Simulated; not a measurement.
This input was run:

```
crystal:
  lattice:
    - [3.7370318561, 0.0, 0.0]
    - [0.0, 3.7370318561, 0.0]
    - [0.0, 0.0, 6.1157323273]
  atoms:
    - { symbol: Al, position: [0.0, 0.0, 0.8336664138] }
    - { symbol: Al, position: [0.5, 0.0, 0.4837597033] }
    - { symbol: Al, position: [0.0, 0.5, 0.4837597033] }
    - { symbol: Rh, position: [0.0, 0.0, 0.2304614977] }
    - { symbol: Rh, position: [0.5, 0.5, 0.7842229221] }
basis:
  ecutwfc: 420
kpoints:
  mp_grid: { grid: [10, 10, 6] }
  band_path:
    path:
      - [[0.0, 0.0, 0.0], [0.0, 0.5, 0.0], [0.5, 0.5, 0.0], [0.0, 0.0, 0.0], [0.0, 0.0, 0.5], [0.0, 0.5, 0.5], [0.5, 0.5, 0.5], [0.0, 0.0, 0.5]]
      - [[0.0, 0.5, 0.0], [0.0, 0.5, 0.5]]
      - [[0.5, 0.5, 0.0], [0.5, 0.5, 0.5]]
    npoints: 14
hamiltonian:
  xc: pbe
scf:
  occupations: { method: gaussian, width: 0.1 }
  n_extra_bands: 12
output:
  forces: true
  stress: true
  eigenvalues: true
  populations: true
  dos: { projected: true, de: 0.02, nscf_kmesh: { grid: [12, 12, 8] } }
  bader: true
  write_density: true
  write_potential: true
  elf: true
  volumetric_format: npy
```

Run as:
```bash
dft run input.yaml --threads 1 --pin off --max-ram 2560MiB --backend cpu --events-out ev --progress --plain --runs-dir out
```

What will the band structure look like? The path is Γ–X–M–Γ–Z–R–A–Z|X–R|M–A.

A metal: 2 bands cross the Fermi level along this path. Bands cross the Fermi level on Γ–X, X–M, M–Γ, Γ–Z, Z–R, A–Z and X–R, and not on R–A and M–A. At M the nearest levels lie 0.80 eV below and 1.20 eV above the Fermi level.

The structure is an invented one, so it need not be a known or stable phase.

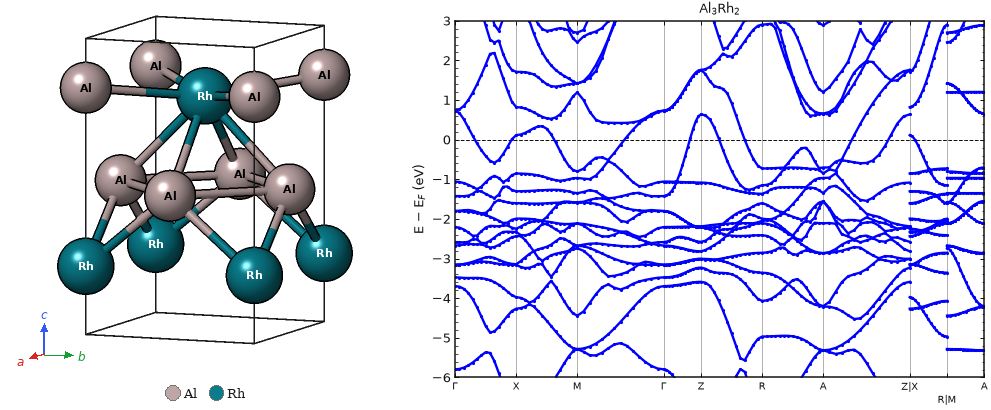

Band structure, beside the structure. Energies are counted from the Fermi level.

The PBE single point behind this (5 atoms in its input) took 2.9 min on one thread of AMD EPYC 7R43 (Zen 3), with a peak memory of 0.56 GiB. The host was shared with other jobs. The program was a development build.
